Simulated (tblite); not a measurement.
**A workflow on C4H7Al (SMILES [CH3][AlH][CH]1C=C1)**

Wanted: a structure relaxation (GFN1-xTB), then vibrational wavenumbers, then the response to a field, then a short trajectory (GFN1-xTB) of C4H7Al. 

The calculation is run with tblite 0.8.0.

6 further runs of the same task are left out: 6 set aside as unsound or not needed.

## (1) The system as given

C4H7Al has 12 atoms, charge 0, and is taken as a singlet. As SMILES, `[CH3][AlH][CH]1C=C1`. The shape comes from GFN2-xTB, which is rough for such elements, and wasn't checked as a minimum. This is one conformer, not always the lowest. The run starts from this shape.

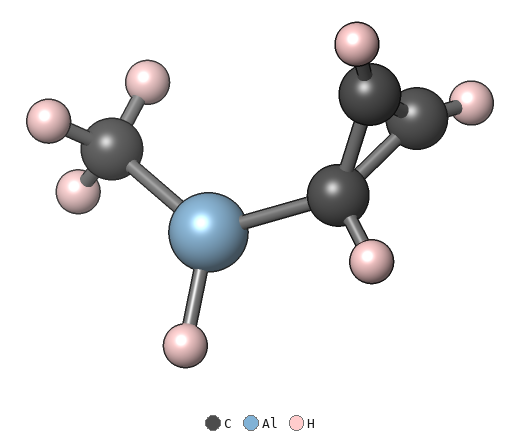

Viewed from a chosen angle; carbon dark grey, aluminium light blue, hydrogen pink.

## (2) A geometry optimisation at GFN1-xTB (run 1)

File xtb_job.py:

```python
import json
import numpy as np
from tblite.interface import Calculator
from scipy.optimize import minimize

symbols = ["C", "Al", "C", "C", "C", "H", "H", "H", "H", "H", "H", "H"]
numbers = np.array([6, 13, 6, 6, 6, 1, 1, 1, 1, 1, 1, 1])
positions = np.array([  # bohr
    [-3.634699, -1.124992, 1.997252],
    [0.079803, -0.548493, 2.113583],
    [2.449765, 0.567523, -0.565217],
    [2.351594, 0.014759, -3.405362],
    [1.958059, 2.342580, -2.798382],
    [-4.200559, -2.746018, 3.158394],
    [-4.321634, -1.495491, 0.076061],
    [-4.728076, 0.488230, 2.702157],
    [1.529374, -1.014877, 4.622440],
    [4.404366, 0.700484, 0.190125],
    [2.535275, -1.430901, -4.785977],
    [1.576750, 4.247197, -3.305074],
])

calc = Calculator("GFN1-xTB", numbers, positions, charge=0, uhf=0)
calc.set("verbosity", 0)
calc.set("accuracy", 0.1)
last, frames, energies, grads = [None], [], [], []

def fun(x):
    calc.update(x.reshape(-1, 3))
    last[0] = calc.singlepoint(last[0])
    return float(last[0].get('energy')), last[0].get('gradient').ravel()

def show(x):
    e, g = fun(x)
    frames.append(x.reshape(-1, 3).tolist())
    energies.append(e)
    grads.append(g.reshape(-1, 3).tolist())
    print(f"{len(energies) - 1:4d} {e:16.9f} {np.abs(g).max():12.3e} {np.linalg.norm(g):12.3e}")

print("step      energy/Eh       max grad     grad norm")
show(positions.ravel())
opt = minimize(fun, positions.ravel(), jac=True, method="BFGS", callback=show, options={"gtol": 0.0001, "maxiter": 500})
print("converged:", opt.success, "-", opt.message)
fun(opt.x)
res = last[0]
final = opt.x.reshape(-1, 3)
print("final geometry (angstrom)")
for s, p in zip(symbols, final * 0.529177210903):
    print(f"{s:<2} {p[0]:12.6f} {p[1]:12.6f} {p[2]:12.6f}")
print(f"Total energy: {res.get('energy'):.8f} Eh")
eps = np.atleast_2d(res.get("orbital-energies")) * 27.211386
occ = np.atleast_2d(res.get("orbital-occupations"))
filled = occ.sum(axis=0) if eps.shape[0] == 1 else occ[0]
homo = np.nonzero(filled > 0.5)[0].max()
print(f"HOMO {eps[0, homo]:.4f} eV")
if homo + 1 < eps.shape[1]:
    print(f"LUMO {eps[0, homo + 1]:.4f} eV, gap {eps[0, homo + 1] - eps[0, homo]:.4f} eV")
mu = res.get("dipole") * 2.541746
print(f"|mu|: {np.linalg.norm(mu):.4f} D, components " + " ".join(f"{c:.4f}" for c in mu))
q = res.get("charges")
print("Charges:", " ".join(f"{s}{i + 1}={c:+.4f}" for i, (s, c) in enumerate(zip(symbols, q))))
out = {k: np.asarray(res.get(k)).tolist() for k in ("energy", "gradient", "charges", "dipole", "orbital-energies", "orbital-occupations")}
out.update(symbols=symbols, positions=(positions * 0.529177210903).tolist(), final=final.tolist(), frames=frames, step_energies=energies, grads=grads, success=bool(opt.success))
json.dump(out, open("results.json", "w"))
```

Launch:

```console
$ python xtb_job.py
```

Output, shortened:

```text
step      energy/Eh       max grad     grad norm
   0    -13.367451499    7.485e-03    1.605e-02
   1    -13.367656830    6.605e-03    1.053e-02
   2    -13.367838275    4.456e-03    8.519e-03
   3    -13.367892808    3.523e-03    7.241e-03
   4    -13.367965482    2.585e-03    6.699e-03
   5    -13.368050912    3.682e-03    5.993e-03
   6    -13.368099853    3.507e-03    5.550e-03
   7    -13.368153045    2.295e-03    4.818e-03
   8    -13.368187828    1.554e-03    4.176e-03
   9    -13.368216820    2.138e-03    3.744e-03
  10    -13.368238834    2.103e-03    3.462e-03
  11    -13.368258795    1.978e-03    3.289e-03
  12    -13.368278456    1.658e-03    3.462e-03
  13    -13.368302393    1.848e-03    3.989e-03
  14    -13.368332959    2.706e-03    4.468e-03
  15    -13.368366754    2.328e-03    4.337e-03
  16    -13.368396012    1.411e-03    3.772e-03
  17    -13.368419786    1.532e-03    3.621e-03
  18    -13.368444943    2.074e-03    3.926e-03
  19    -13.368474014    2.378e-03    4.028e-03
  20    -13.368499031    1.452e-03    3.458e-03
  21    -13.368516777    1.032e-03    2.995e-03
  22    -13.368533594    1.231e-03    3.327e-03
  23    -13.368558531    2.399e-03    4.346e-03
  24    -13.368596878    3.041e-03    5.313e-03
  25    -13.368645425    2.497e-03    5.153e-03
  26    -13.368683364    1.603e-03    3.821e-03
[... 44 lines of this table left out ...]
  71    -13.369098329    1.133e-04    3.463e-04
  72    -13.369098567    1.098e-04    3.287e-04
  73    -13.369098756    1.094e-04    2.734e-04
  74    -13.369098888    1.198e-04    2.605e-04
  75    -13.369099024    1.433e-04    2.938e-04
  76    -13.369099235    1.618e-04    3.478e-04
  77    -13.369099525    1.688e-04    3.721e-04
  78    -13.369099796    1.555e-04    3.385e-04
  79    -13.369100001    1.468e-04    3.152e-04
  80    -13.369100191    1.473e-04    3.323e-04
  81    -13.369100447    1.198e-04    3.594e-04
  82    -13.369100740    1.137e-04    3.266e-04
  83    -13.369100936    8.911e-05    2.212e-04
converged: True - Optimization terminated successfully.
final geometry (angstrom)
C     -1.809190    -0.555453     0.938932
Al     0.147555    -0.303847     1.227527
C      1.349284     0.285208    -0.245482
C      1.110962    -0.051569    -1.716158
C      0.889640     1.182862    -1.393047
H     -2.206796    -1.450415     1.434266
H     -2.078847    -0.633820    -0.122595
H     -2.376757     0.294742     1.341793
H      0.790525    -0.535950     2.663786
H      2.417913     0.413077    -0.000673
H      1.151670    -0.823988    -2.456426
H      0.614050     2.179154    -1.671924
Total energy: -13.36910094 Eh
HOMO -10.4102 eV
LUMO -6.5885 eV, gap 3.8217 eV
|mu|: 1.6433 D, components -0.5072 0.3148 -1.5310
Charges: C1=-0.2317 Al2=+0.3178 C3=-0.1538 C4=-0.0207 C5=-0.0205 H6=+0.0473 H7=+0.0429 H8=+0.0477 H9=-0.1511 H10=+0.0226 H11=+0.0497 H12=+0.0498
```

It took 0.8 s on 1 thread of AMD EPYC 9R45 (Zen 5), shared host.

Step by step:

```
step  energy from the first frame kept (eV)  largest force (eV/Å)
   0                                 0.0000                0.4129
   4                                -0.0140                0.1531
   8                                -0.0200                0.0869
  12                                -0.0225                0.0874
  16                                -0.0257                0.0837
  20                                -0.0285                0.1038
  24                                -0.0312                0.1974
  28                                -0.0346                0.0850
  32                                -0.0375                0.1377
  36                                -0.0403                0.0874
  40                                -0.0417                0.0481
  44                                -0.0434                0.1164
  48                                -0.0444                0.0184
  52                                -0.0445                0.0145
  56                                -0.0446                0.0119
  60                                -0.0446                0.0105
  64                                -0.0447                0.0239
  68                                -0.0448                0.0076
  72                                -0.0448                0.0074
  76                                -0.0448                0.0084
  80                                -0.0449                0.0086
  83                                -0.0449                0.0049
```

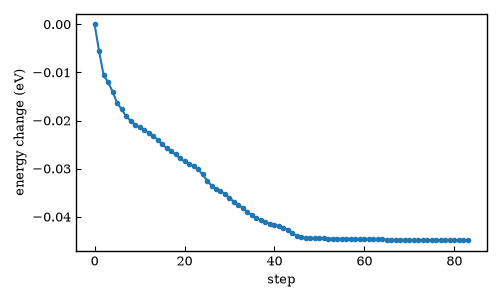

Energy along the run.

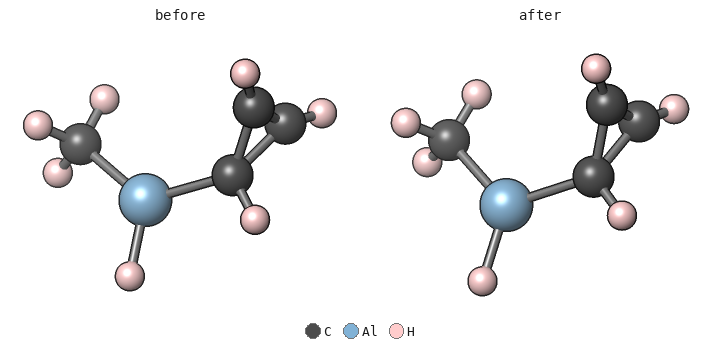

Before and after, at one scale.

After the run. Bond lengths: C1–Al2 1.994 Å, Al2–C3 1.990 Å, C3–C4 1.527 Å, C3–C5 1.528 Å, C4–C5 1.295 Å, C1–H6 1.097 Å, C1–H7 1.098 Å, C1–H8 1.099 Å, Al2–H9 1.591 Å, C3–H10 1.104 Å, C4–H11 1.071 Å, C5–H12 1.071 Å. Some angles: C1–Al2–C3 121.5°, Al2–C3–C4 123.6°, Al2–C3–C5 123.2°, C4–C3–C5 50.2°, C3–C4–C5 64.9°, C3–C5–C4 64.9°, C1–Al2–H9 120.6°, C3–Al2–H9 117.9°, Al2–C1–H6 113.1°, Al2–C1–H7 113.0°.

## (3) Vibrational wavenumbers at GFN1-xTB (run 2)

File molecule.xyz:

```xyz
12

C     -1.809190    -0.555453     0.938932
Al     0.147555    -0.303847     1.227527
C      1.349284     0.285208    -0.245482
C      1.110962    -0.051569    -1.716158
C      0.889640     1.182862    -1.393047
H     -2.206796    -1.450415     1.434266
H     -2.078847    -0.633820    -0.122595
H     -2.376757     0.294742     1.341793
H      0.790525    -0.535950     2.663786
H      2.417913     0.413077    -0.000673
H      1.151670    -0.823988    -2.456426
H      0.614050     2.179154    -1.671924
```

File script.py:

```python
import json
import numpy as np
from tblite.interface import Calculator
from tblite.interface import symbols_to_numbers
from ase.data import atomic_masses

symbols = list(map(str, np.loadtxt("molecule.xyz", skiprows=2, usecols=0, dtype=str, ndmin=1)))
numbers = np.array(symbols_to_numbers(symbols))
positions = np.loadtxt("molecule.xyz", skiprows=2, usecols=(1, 2, 3), ndmin=2) / 0.52917721

calculator = Calculator("GFN1-xTB", numbers, positions, charge=0, uhf=0)
calculator.set("verbosity", 0)
calculator.set("accuracy", 0.01)
result = calculator.singlepoint()
h = 0.01  # bohr
n = positions.size
H, D = np.zeros((n, n)), np.zeros((n, 3))
for a in range(n):
    g, d = [], []
    for sign in (1, -1):
        x = positions.ravel().copy()
        x[a] += sign * h
        calculator.update(x.reshape(-1, 3))
        y = calculator.singlepoint()
        g.append(y.get('gradient').ravel())
        d.append(y.get('dipole'))
    H[a], D[a] = (g[0] - g[1]) / (2 * h), (d[0] - d[1]) / (2 * h)
mass = np.repeat(atomic_masses[numbers], 3)
H = (H + H.T) / 2 / np.sqrt(np.outer(mass, mass))
# project out translations and rotations
com = positions - atomic_masses[numbers] @ positions / atomic_masses[numbers].sum()
T = [np.tile(v, len(numbers)) for v in np.eye(3)] + [np.cross(com, v).ravel() for v in np.eye(3)]
U, sv, _ = np.linalg.svd((np.array(T) * np.sqrt(mass)).T)
Q = U[:, (sv > 1e-3 * sv.max()).sum():]
w, V = np.linalg.eigh(Q.T @ H @ Q)
freq = np.sign(w) * np.sqrt(np.abs(w)) * 5140.487
inten = (((Q @ V).T / np.sqrt(mass)) @ D) ** 2
inten = inten.sum(axis=1) * 974.88
print(f"E = {result.get('energy'):.8f} Eh, max gradient {np.abs(result.get('gradient')).max():.2e} Eh/bohr")
print("mode   frequency/cm^-1   IR/(km/mol)")
for i, (v, s) in enumerate(zip(freq, inten), 1):
    print(f"{i:4d} {v:14.2f} {s:14.3f}")
zpe = freq[freq > 0].sum() / 2 / 219474.63
print(f"imaginary modes: {(freq < -10).sum()}, zero-point energy {zpe:.6f} Eh = {zpe * 2625.4996:.4f} kJ/mol")
out = {k: np.asarray(result.get(k)).tolist() for k in ("energy", "gradient", "charges", "dipole", "orbital-energies", "orbital-occupations")}
out.update(symbols=symbols, positions=(positions * 0.529177210903).tolist(), frequencies=freq.tolist(), intensities=inten.tolist(), zpe=zpe)
json.dump(out, open("results.json", "w"))
```

Launch:

```console
$ python script.py
```

Output:

```text
E = -13.36910094 Eh, max gradient 8.95e-05 Eh/bohr
mode   frequency/cm^-1   IR/(km/mol)
   1          26.53          0.033
   2          55.08          0.060
   3          88.46          0.558
   4         157.44          0.339
   5         266.02         25.174
   6         338.58         65.870
   7         471.43         25.297
   8         511.14         44.845
   9         540.47        241.215
  10         593.30        243.899
  11         643.83        206.520
  12         659.62          0.116
  13         672.64        333.501
  14         752.11          0.006
  15         882.20          0.163
  16         920.70          6.673
  17        1030.54         30.398
  18        1141.24          0.432
  19        1227.70         83.975
  20        1234.47          0.324
  21        1438.59          2.415
  22        1442.23          2.790
  23        1569.67        918.574
  24        1765.85         11.552
  25        2861.40         74.440
  26        2923.87         17.022
  27        2952.37         31.587
  28        2961.15         31.799
  29        3187.67          1.877
  30        3217.81          3.074
imaginary modes: 0, zero-point energy 0.083231 Eh = 218.5225 kJ/mol
```

Run time: 0.44 s. Hardware: 1 thread of AMD EPYC 9R45 (Zen 5), shared host.

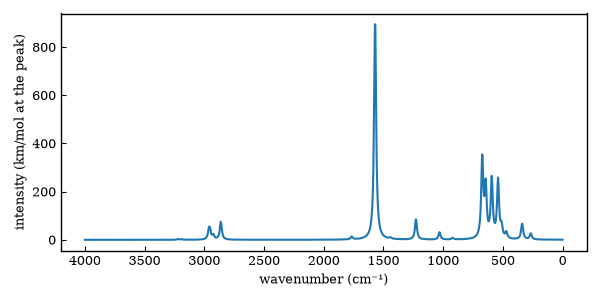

Harmonic infrared spectrum, unscaled, lines broadened by 10 cm⁻¹.

## (4) The polarisability at GFN1-xTB (run 3)

File input.xyz:

```xyz
12
start geometry
C     -1.809190    -0.555453     0.938932
Al     0.147555    -0.303847     1.227527
C      1.349284     0.285208    -0.245482
C      1.110962    -0.051569    -1.716158
C      0.889640     1.182862    -1.393047
H     -2.206796    -1.450415     1.434266
H     -2.078847    -0.633820    -0.122595
H     -2.376757     0.294742     1.341793
H      0.790525    -0.535950     2.663786
H      2.417913     0.413077    -0.000673
H      1.151670    -0.823988    -2.456426
H      0.614050     2.179154    -1.671924
```

File calc.py:

```python
# GFN1-xTB finite-field polarizability
import json
import numpy as np
from tblite.interface import Calculator
from tblite.library import ffi
from tblite.interface import symbols_to_numbers

symbols = list(map(str, np.loadtxt("input.xyz", skiprows=2, usecols=0, dtype=str, ndmin=1)))
numbers = np.array(symbols_to_numbers(symbols))
positions = np.loadtxt("input.xyz", skiprows=2, usecols=(1, 2, 3), ndmin=2) / 0.5291772

def dipole(field):
    calc = Calculator("GFN1-xTB", numbers, positions, charge=0, uhf=0)
    calc.set("verbosity", 0)
    calc.set("accuracy", 0.01)
    calc.add("electric-field", ffi.new("double[3]", list(field)))
    return calc.singlepoint()

F = 0.0005  # field step, atomic units
wfn = dipole([0.0, 0.0, 0.0])
alpha = np.array([(dipole(F * v).get('dipole') - dipole(-F * v).get('dipole')) / (2 * F) for v in np.eye(3)])
print(f"E = {wfn.get('energy'):.8f} Eh")
print("polarizability tensor (bohr^3)")
for row in alpha:
    print("".join(f"{v:12.4f}" for v in row))
w = np.linalg.eigvalsh((alpha + alpha.T) / 2)
print("principal values", np.round(w, 3), " isotropic %.3f" % w.mean())
out = {k: np.asarray(wfn.get(k)).tolist() for k in ("energy", "gradient", "charges", "dipole", "orbital-energies", "orbital-occupations")}
out.update(symbols=symbols, positions=(positions * 0.529177210903).tolist(), alpha=alpha.tolist())
json.dump(out, open("results.json", "w"))
```

Launch:

```console
$ python calc.py
```

Output:

```text
E = -13.36910094 Eh
polarizability tensor (bohr^3)
     49.6460      1.3611     -5.3585
      1.3611     49.4536     -3.6101
     -5.3586     -3.6101     58.3601
principal values [47.021 48.358 62.081]  isotropic 52.487
```

It took 0.14 s on 1 thread of AMD EPYC 9R45 (Zen 5), shared host.

## (5) A short trajectory at GFN1-xTB (coupling 0.002 1/fs, Langevin dynamics, md temperature 300 K, start temperature 300 K) (run 4)

Changes to input.xyz since step 4:

```diff
@@ -1,3 +1,3 @@
 12
-start geometry
+
 C     -1.809190    -0.555453     0.938932
```

File xtb_job.py:

```python
import json
import numpy as np
from ase.io import read
from tblite.ase import TBLite
from ase.units import kcal, mol as mol_
from ase.units import Debye
from ase import units
from ase.md.velocitydistribution import MaxwellBoltzmannDistribution, Stationary, ZeroRotation
from ase.md.langevin import Langevin

atoms = read("input.xyz")
start = atoms.get_positions()

atoms.calc = TBLite(method="GFN1-xTB", charge=0, verbosity=0)
MaxwellBoltzmannDistribution(atoms, temperature_K=300, rng=np.random.default_rng(380))
Stationary(atoms)
ZeroRotation(atoms)
dyn = Langevin(atoms, timestep=0.25 * units.fs, temperature_K=300, friction=0.002 / units.fs, fixcm=False, rng=np.random.default_rng(380), trajectory="md.traj", logfile="-", loginterval=10)
dyn.run(200)
print(f"E: {atoms.get_potential_energy() / (kcal / mol_):.6f} kcal/mol")
print(f"Dipole: {np.linalg.norm(atoms.get_dipole_moment()) / Debye:.4f} D")
for a, q in zip(atoms, atoms.get_charges()):
    print(f"{a.symbol}{a.index + 1} {q:+.4f}")
print("Final positions (angstrom):")
for a in atoms:
    print(f"{a.symbol:<2} {a.x:12.6f} {a.y:12.6f} {a.z:12.6f}")
json.dump(dict(energy=atoms.get_potential_energy(), forces=atoms.get_forces().tolist(), dipole=atoms.get_dipole_moment().tolist(), charges=atoms.get_charges().tolist(),
               symbols=atoms.get_chemical_symbols(), start=start.tolist(), final=atoms.positions.tolist()), open("results.json", "w"))
```

Launch:

```console
$ python xtb_job.py
```

Output:

```text
Time[ps]      Etot[eV]     Epot[eV]     Ekin[eV]    T[K]
0.0000        -363.4217    -363.7918       0.3700   238.6
0.0025        -363.4042    -363.6661       0.2619   168.9
0.0050        -363.4103    -363.6427       0.2324   149.8
0.0075        -363.4019    -363.6179       0.2160   139.3
0.0100        -363.3945    -363.6341       0.2397   154.5
0.0125        -363.4063    -363.6312       0.2249   145.0
0.0150        -363.4019    -363.5525       0.1506    97.1
0.0175        -363.3907    -363.5638       0.1731   111.6
0.0200        -363.3942    -363.5485       0.1543    99.5
0.0225        -363.3900    -363.6050       0.2151   138.7
0.0250        -363.3912    -363.5462       0.1550    99.9
0.0275        -363.3880    -363.5330       0.1450    93.5
0.0300        -363.3910    -363.5950       0.2039   131.5
0.0325        -363.3915    -363.5977       0.2062   132.9
0.0350        -363.3821    -363.6638       0.2817   181.6
0.0375        -363.3935    -363.5811       0.1875   120.9
0.0400        -363.3971    -363.6451       0.2480   159.9
0.0425        -363.4048    -363.6115       0.2067   133.3
0.0450        -363.3950    -363.6612       0.2662   171.6
0.0475        -363.3991    -363.6089       0.2097   135.2
0.0500        -363.3967    -363.5558       0.1592   102.6
E: -8383.796695 kcal/mol
Dipole: 2.0119 D
C1 -0.2195
Al2 +0.3168
C3 -0.1550
C4 -0.0191
C5 -0.0102
H6 +0.0447
H7 +0.0348
H8 +0.0463
H9 -0.1571
H10 +0.0195
H11 +0.0510
H12 +0.0479
Final positions (angstrom):
C     -1.855572    -0.476464     1.041012
Al     0.143244    -0.308686     1.195264
C      1.333488     0.325366    -0.199745
C      1.186612    -0.182120    -1.616489
C      0.917991     1.054000    -1.425453
H     -2.275086    -1.483380     1.364581
H     -2.092472    -0.386063    -0.070797
H     -2.374253     0.422499     1.458408
H      0.883596    -0.739787     2.498022
H      2.395559     0.548009     0.110334
H      1.292118    -1.090539    -2.207734
H      0.616246     2.037091    -1.774454
```

It took 1.1 s on 1 thread of AMD EPYC 9R45 (Zen 5), shared host.

The path in brief:

```
step  potential energy change (eV)  largest force (eV/Å)  temperature (K)
   0                        0.0000                0.0050              239
  10                        0.1257                1.6319              169
  20                        0.1491                1.5442              150
  30                        0.1738                1.0193              139
  40                        0.1576                1.4136              154
  50                        0.1606                1.0414              145
  60                        0.2393                1.2903               97
  70                        0.2280                1.3642              112
  80                        0.2432                1.9156              100
  90                        0.1867                1.9915              139
 100                        0.2455                1.5728              100
 110                        0.2588                1.3306               94
 120                        0.1968                1.6654              132
 130                        0.1941                1.6019              133
 140                        0.1280                1.0625              182
 150                        0.2107                1.8702              121
 160                        0.1467                1.1250              160
 170                        0.1803                1.6973              133
 180                        0.1306                1.5263              172
 190                        0.1829                1.2526              135
 200                        0.2359                2.2506              103
```

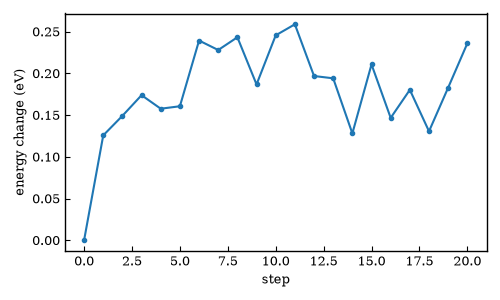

Energy along the run.

## (6) What came out

| quantity | value |
| --- | --- |
| run 1, GFN1-xTB: total energy at the end | -13.36910 Eh |
| run 1, GFN1-xTB: dipole moment | 1.64 D |
| run 1, GFN1-xTB: HOMO energy | -10.41 eV |
| run 1, GFN1-xTB: LUMO energy | -6.59 eV |
| run 1, GFN1-xTB: HOMO–LUMO gap | 3.82 eV |
| run 2, GFN1-xTB: largest force on an atom | 0.005 eV/Å |
| run 2, GFN1-xTB: lowest harmonic wavenumber | 27 cm⁻¹ |
| run 2, GFN1-xTB: highest harmonic wavenumber | 3218 cm⁻¹ |
| run 2, GFN1-xTB: zero-point energy | 218.5 kJ/mol |
| run 3, GFN1-xTB: mean static polarisability | 52.5 bohr³ |
| run 4, GFN1-xTB: potential energy of the last frame | -13.36043 Eh |

The optimisation (run 1, GFN1-xTB) took 83 steps and changed the energy by -0.045 eV. All 30 modes (run 2, GFN1-xTB) are real, though the softest (27 cm⁻¹) is within numerical noise. Mulliken charges (run 2, GFN1-xTB) run from -0.23 on C1 to +0.32 on Al2. Mulliken charges (run 3, GFN1-xTB) run from -0.23 on C1 to +0.32 on Al2. Mulliken charges (run 4, GFN1-xTB) run from -0.22 on C1 to +0.32 on Al2. The run spans only 50 fs, so it is not equilibrated: the temperature averages 133 K over its second half, against 239 K at the start, as kinetic energy flows into the vibrations of a start near a minimum.
